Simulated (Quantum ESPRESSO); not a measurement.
# The band structure of SnBr₂

A single layer of SnBr₂ with a hexagonal cell, 3.8 Å from its lowest to its highest nuclei, with a = 4.081 Å in the plane. The plot shows bands taken from a PBE calculation with spin–orbit coupling by Quantum ESPRESSO (a plane-wave cutoff of 1143 eV). Dots are the computed points. Zero is the top of the valence band.

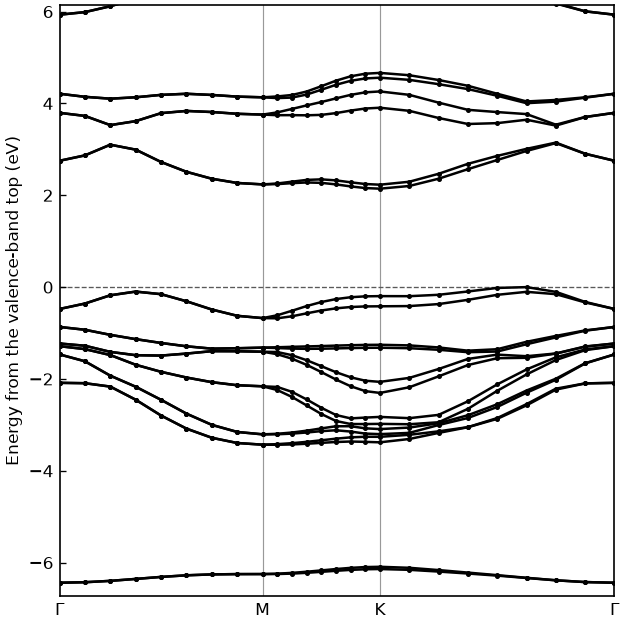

Along this path the valence-band top lies between Γ and K (about 37 % of the way from Γ) and the conduction-band bottom at K. That makes an indirect gap of 2.14 eV. Vertical transitions start at 2.34 eV, at K. PBE as a rule gives too small a gap, so the measured one is probably larger.

Wall times in the study that this comes from, which may hold more runs than are used here (Quantum ESPRESSO's pw.x, PBE, spin-orbit, SnBr2, 3 atoms, cutoff 84 Ry), all on 4 MPI ranks of Arm Neoverse V1, shared host:

| run | k-mesh | wall time |
| --- | --- | --- |
| SCF | 9×9×1 | 3.3 min |
| bands at fixed density | – | 1.9 min |

Each time is that of one step. Some steps read the files of earlier runs, which need not all be listed here.

[This study's Quantum ESPRESSO runs used version 7.5.]
